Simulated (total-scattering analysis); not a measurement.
# Partial pair functions of glassy 18Ta₂O₅–82SiO₂ (mol %)

63 atoms of glassy 18Ta₂O₅–82SiO₂ (mol %) at 300 K were simulated by ab initio molecular dynamics, DFT, PBE, plane waves, PAW, Langevin thermostat, no spin, fixed volume, run in the unnamed code. The density is 3.83 g/cm³, the mean pressure 1.4 GPa. All curves are averages over 1.7 ps. That is long enough for bond lengths and angles, too short for slow changes of the network. How it was made: atoms packed at random with minimum distances, then run at 3000, 1860 and 990 K in turn at this level with a cheaper basis. A quench of picoseconds leaves more of the melt's disorder than a real glass has.

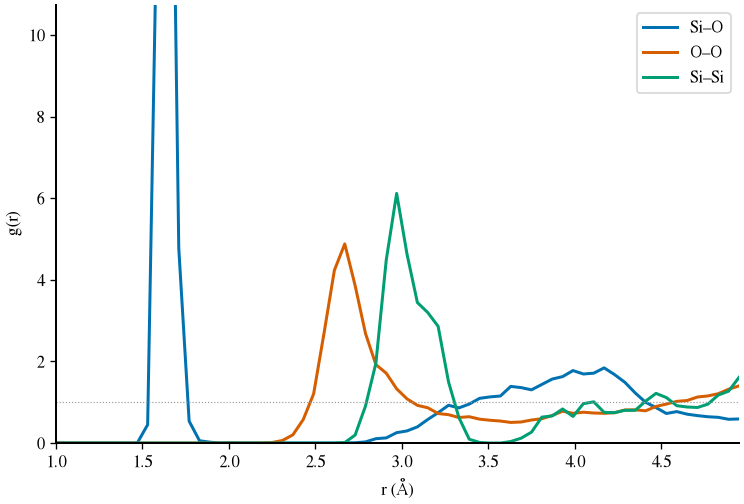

The first peak of Si–O runs out of the frame, up to g = 23. The Si–O curve has its first peak at 1.63 Å and its first minimum at 2.08 Å. Counting up to there gives 4.00 O atoms around each Si. Seen from O there are 1.30 Si: the same bonds, shared out over 3.07 times as many atoms. Between this shell and the next g(r) falls to zero, so the count doesn't depend on the exact end. Pairs with Ta aren't drawn. O–O and Si–Si pairs mostly aren't bonded: their first peaks are distances between second neighbours. Where g is still large at the end of a shell, the count depends much on where that end is set.

| pair a–b | first peak (Å) | end of the first shell (Å) | g there | b around a | a around b |
| --- | --- | --- | --- | --- | --- |
| Si–O | 1.63 | 2.08 | 0.00 | 4.00 | 1.30 |
| O–O | 2.66 | 3.64 | 0.53 | 8.99 | 8.99 |
| Si–Si | 2.97 | 3.52 | 0.01 | 2.86 | 2.86 |

Measured cost: 6 min on 1 × NVIDIA GB200 (shared by up to 3 runs) with 16 threads of Arm Neoverse V2, shared host (unnamed code, dynamics of 1500 steps, PBE, Ta6Si14O43, 63 atoms, k-mesh 1×1×1, cutoff 420 eV).
